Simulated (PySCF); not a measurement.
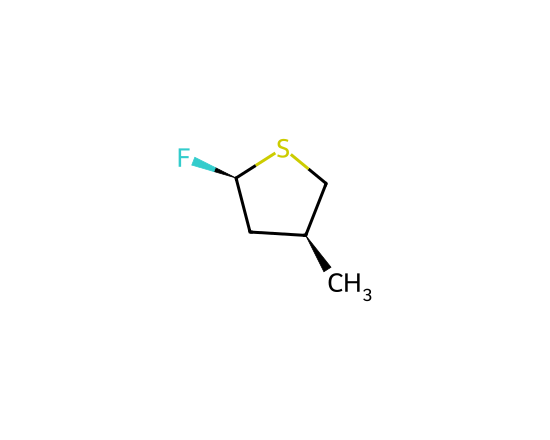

Skeletal drawing of a molecule.

**Write the SMILES.**

C[C@@H]1CS[C@H](F)C1

**What is the molecular formula?**

C5H9FS.

**An optimisation with GFN2-xTB gave a structure of which point group?**

C1.

The parts below concern this one geometry. Atoms keep their numbers from picture to picture. The geometry was computed by an optimisation with GFN2-xTB. No frequency run is at hand to confirm it as a minimum.

### Geometry

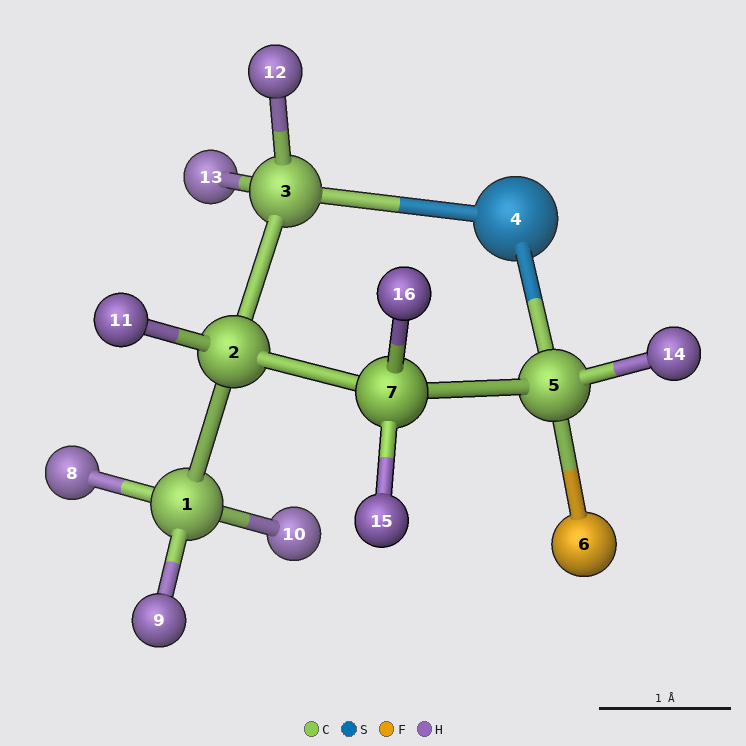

Atoms carry their numbers in the input. No frequency run is at hand to confirm it as a minimum.

List the bonds and their lengths.

| bond | length (Å) | order |
| --- | --- | --- |
| C1–C2 | 1.525 | single |
| C1–H8 | 1.088 | single |
| C1–H9 | 1.087 | single |
| C1–H10 | 1.087 | single |
| C2–C3 | 1.524 | single |
| C2–C7 | 1.532 | single |
| C2–H11 | 1.095 | single |
| C3–S4 | 1.830 | single |
| C3–H12 | 1.091 | single |
| C3–H13 | 1.088 | single |
| S4–C5 | 1.825 | single |
| C5–F6 | 1.373 | single |
| C5–C7 | 1.521 | single |
| C5–H14 | 1.094 | single |
| C7–H15 | 1.090 | single |
| C7–H16 | 1.091 | single |

### Electronic properties

No frequency run is at hand to confirm it as a minimum. Properties computed with B3LYP/pcJ-1, gas phase (PySCF 2.14.0).

**What is the dipole moment?**

2.71 D.

### Spin–spin coupling

No frequency run is at hand to confirm it as a minimum. Method: B3LYP/pcJ-1 indirect spin-spin coupling, non-relativistic, gas phase (PySCF 2.14.0). Isotopes: 13C, 19F, 1H, 33S.

Give the spin–spin coupling constants of these pairs, with the number of bonds between them: C5/F6, S4/F6, F6/C7, F6/H14, C2/F6, C3/F6, F6/H16, F6/H15.

| pair | bonds apart | J (Hz) |
| --- | --- | --- |
| C5, F6 | 1 | −283.0 |
| S4, F6 | 2 | 31.3 |
| F6, C7 | 2 | 19.0 |
| F6, H14 | 2 | 68.8 |
| C2, F6 | 3 | −1.7 |
| C3, F6 | 3 | −1.2 |
| F6, H16 | 3 | 32.8 |
| F6, H15 | 3 | 15.5 |

Density functionals are unreliable for couplings to fluorine, so those rows may be far off.

### Quadrupole coupling

No frequency run is at hand to confirm it as a minimum. Electric field gradients from the ground-state density, B3LYP/pcJ-1 (PySCF 2.14.0), non-relativistic apart from any core potentials.

Give the largest field-gradient component, the quadrupole coupling constant and the asymmetry for 33S at S4 (Q = −67.81 mb).

```csv
atom,V_zz (a.u.),e²qQ/h (MHz),η
S4,−2.943,46.9,0.67
```

The B3LYP/pcJ-1 indirect spin-spin coupling run behind this (16 atoms in its input) took 64 s of wall time on one thread of Arm Neoverse V2, with a peak memory of 1.1 GiB. The host was shared, so the time is rough.
